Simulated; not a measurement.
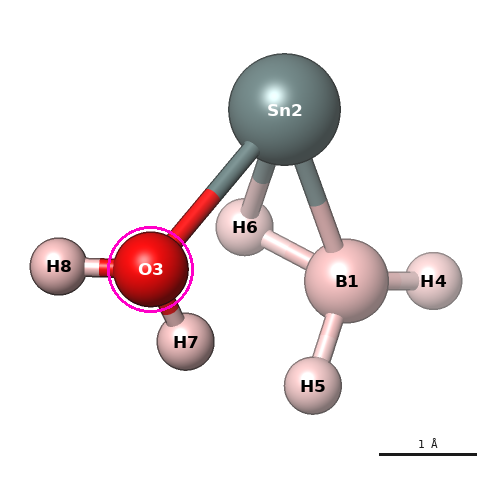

Orthographic view. Atoms fade into the background with distance from the viewer. The geometry was computed by an optimisation with PBE0-D4/def2-TZVP. No frequency run is at hand to confirm it as a minimum.

Question: Name the neighbours of the circled atom.

Answer: The circled atom is O3; it is bonded to Sn2, H7, H8.

Question: Of Sn2 and H6, which is nearer the viewer?

Answer: Sn2; the bond to H6 points away from the viewer, so it looks shorter than its 2.09 Å.

Question: Which two atoms are farthest apart in space?

Answer: H4 and H8, 4.77 Å.

Question: What is the shortest path along bonds from the circled atom to H4?

Answer: O3–Sn2–B1–H4, 3 bonds; through space the two are 4.13 Å apart.

Time and hardware: the PBE0-D4/def2-TZVP run behind this (8 atoms in its input) took 31 s of wall time on 2 threads of Arm Neoverse V1. The host was shared with other jobs. The program was a development build.
